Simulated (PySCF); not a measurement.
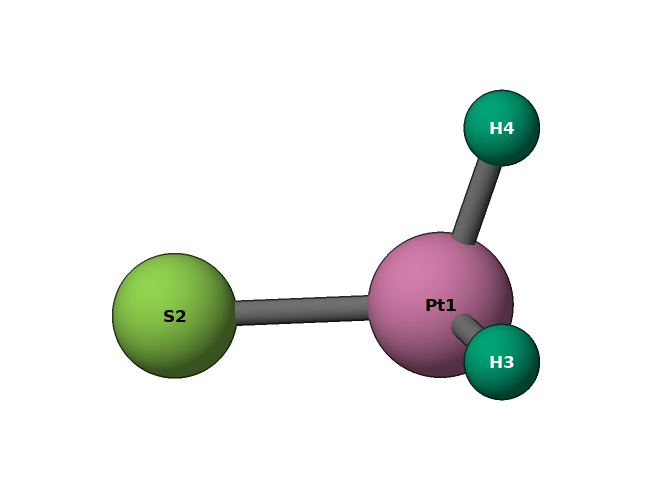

The questions are on Mulliken charges. Charge 0, singlet. The geometry was computed by an optimisation with PBE0/def2-TZVP with core potentials. Method: RKS-based PBE0, Pt def2-TZVP with ECP60, S def2-TZVP, H def2-TZVP; scalar-relativistic core potentials; density fitting (PySCF 2.14.0).

Give the Mulliken charges atom by atom.

| atom | value (e) |
| --- | --- |
| Pt1 | 0.25 |
| S2 | −0.34 |
| H3 | 0.04 |
| H4 | 0.04 |

Mulliken values depend strongly on the basis set and can even reverse the polarity of a bond. The search tried a few shapes and spins; others may lie lower.

Timing: the PySCF run behind this (4 atoms in its input) took 41 s on 2 threads of Intel Xeon Platinum 8488C (Sapphire Rapids). The host was shared with other jobs.
